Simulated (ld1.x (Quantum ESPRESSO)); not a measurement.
## Br: pseudopotential generation

- system: bromine (Br, Z = 35), core [Ar], reference valence 3d10 4s2 4p3 (an ion of charge +2), valence charge 17.
- method: PAW potential, PBEsol, scalar-relativistic, made with ld1.x (Quantum ESPRESSO) 7.5

### Input
```
 &input
   title='Br', zed=35., rel=1, dft='PBESOL', iswitch=3,
   config='[Ar] 3d10 4s2 4p3',
   nld=3, rlderiv=1.55, eminld=-9.0, emaxld=5.0, deld=0.04
 /
 &inputp
   pseudotype=3, lpaw=.true., tm=.true., lloc=-1, rcloc=1.30,
   nlcc=.true., new_core_ps=.true.,
   which_augfun='PSQ', rmatch_augfun_nc=.true.,
   file_pseudopw='Br.UPF', file_wfcaegen='ae.wfc', file_wfcncgen='nc.wfc', file_beta='beta', file_chi='chi', file_wfcusgen='us.wfc'
 /
6
4S  1  0   2.00   0.00  1.15  1.40  0.0
4S  1  0   0.00  -2.40  1.15  1.40  0.0
4P  2  1   3.00   0.00  1.05  1.25  0.0
4P  2  1   0.00  -0.90  1.05  1.25  0.0
3D  3  2  10.00   0.00  0.50  0.65  0.0
3D  3  2   0.00  -5.95  0.50  0.65  0.0
 &test
   configts(1)='3d10 4s2 4p3'
 /
```

Launched with:
```bash
ld1.x < Br.in > Br.out
```

### The program's output
```
     Program LD1 v.7.5
     --------------------------- All-electron run ----------------------------

     Br
     scalar relativistic calculation

     atomic number is 35.00
     dft =PBESOL   lsd =0 sic =0 latt =0  beta=0.20 tr2=1.0E-14
     Exchange-correlation= PBESOL
                           (   1   4  10   8   0   0   0)
     mesh =1213 r(mesh) =  98.95369 a.u. xmin = -7.00 dx = 0.01250
     1 Ry =  13.60569312 eV, c = 137.03599908

     n l     nl                  e(Ry)          e(Ha)          e(eV)
     1 0     1S 1( 2.00)      -979.9274      -489.9637    -13332.5914
     2 0     2S 1( 2.00)      -129.0737       -64.5369     -1756.1372
     2 1     2P 1( 6.00)      -114.0851       -57.0426     -1552.2074
     3 0     3S 1( 2.00)       -19.2391        -9.6195      -261.7610
     3 1     3P 1( 6.00)       -14.5069        -7.2535      -197.3768
     3 2     3D 1(10.00)        -6.6726        -3.3363       -90.7854
     4 0     4S 1( 2.00)        -3.0766        -1.5383       -41.8588
     4 1     4P 1( 3.00)        -2.0759        -1.0379       -28.2434

     final scf error:  1.8E-15 reached in  40 iterations

     Etot =   -5206.784285 Ry,   -2603.392143 Ha,  -70841.909142 eV

     Ekin =    5319.124848 Ry,    2659.562424 Ha,   72370.380366 eV
     Encl =  -12502.273363 Ry,   -6251.136681 Ha, -170102.094715 eV
     Eh   =    2155.626182 Ry,    1077.813091 Ha,   29328.788325 eV
     Exc  =    -179.261953 Ry,     -89.630976 Ha,   -2438.983118 eV

     normalization and overlap integrals

     s(1S/1S) =  1.000000  <r> =   0.0428  <r2> =    0.0025  r(max) =   0.0279
     s(2S/2S) =  1.000000  <r> =   0.1896  <r2> =    0.0424  r(max) =   0.1584
     s(2P/2P) =  1.000000  <r> =   0.1655  <r2> =    0.0335  r(max) =   0.1280
     s(3S/3S) =  1.000000  <r> =   0.5517  <r2> =    0.3502  r(max) =   0.4817
     s(3P/3P) =  1.000000  <r> =   0.5642  <r2> =    0.3729  r(max) =   0.4817
     s(3D/3D) =  1.000000  <r> =   0.5890  <r2> =    0.4299  r(max) =   0.4305
     s(4S/4S) =  1.000000  <r> =   1.5895  <r2> =    2.8687  r(max) =   1.3940
     s(4P/4P) =  1.000000  <r> =   1.8502  <r2> =    3.9213  r(max) =   1.5796

     ------------------------ End of All-electron run ------------------------

     --------------------- Generating PAW atomic setup --------------------

      Generating local potential from pseudized AE potential:
      Matching radius rcloc =   1.3000

      Local pseudo, rcloc= 1.310 Estimated cut-off energy=    13.69 Ry

      Computing core charge for nlcc:

       r > 0.25 : true rho core
      Core charge pseudized with two Bessel functions
      Integrated core pseudo-charge :  15.45
      Wfc-us  4S rcutus= 1.411  Estimated cut-off energy=    22.45 Ry
      Wfc-us  4S rcutus= 1.411  Estimated cut-off energy=    23.43 Ry
      Wfc-us  4P rcutus= 1.246  Estimated cut-off energy=    45.29 Ry
      Wfc-us  4P rcutus= 1.246  Estimated cut-off energy=    46.62 Ry
      Wfc-us  3D rcutus= 0.650  Estimated cut-off energy=   270.99 Ry
      Wfc-us  3D rcutus= 0.650  Estimated cut-off energy=   273.78 Ry
      l=   2 integral=    0.000003885 r(ikk)     1.393964629

 %%%%%%%%%%%%%%%%%%%%%%%%%%%%%%%%%%%%%%%%%%%%%%%%%%%%%%%%%%%%%%%%%%%%%%%%%%%%%%
     Error in routine compute_chi (1):
     chi too large beyond r_c
 %%%%%%%%%%%%%%%%%%%%%%%%%%%%%%%%%%%%%%%%%%%%%%%%%%%%%%%%%%%%%%%%%%%%%%%%%%%%%%

     stopping ...
```

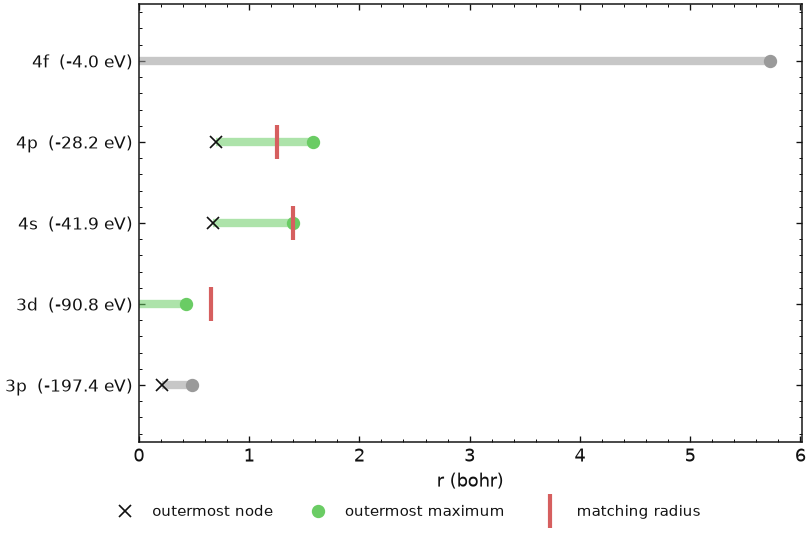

**Figure 1.** Outer shells of the all-electron reference atom: each bar runs from the outermost node (or the nucleus) to the outermost maximum of u(r); the tick is the radius chosen for the pseudo-wave. Shells without a tick have no pseudo-wave of their own. Levels, nodes and maxima are from ld1.x, scalar-relativistic.

- Radii against the shells: 3d: 0.65 bohr, outside the maximum; 4s: 1.40 bohr, outside the maximum; 4p: 1.25 bohr, between node and maximum.

### Outcome

```
quantity                      value
 outcome        ended with an error
hardware  1 CPU thread, shared host
```

### What went wrong

The generator stopped with the message “compute_chi: chi too large beyond r_c”. In words: the function χ = (ε − T − V_loc)φ does not vanish beyond the cutoff radius.

Cost: the run behind this lasted 0.13 s of wall time on one thread (processor not recorded).
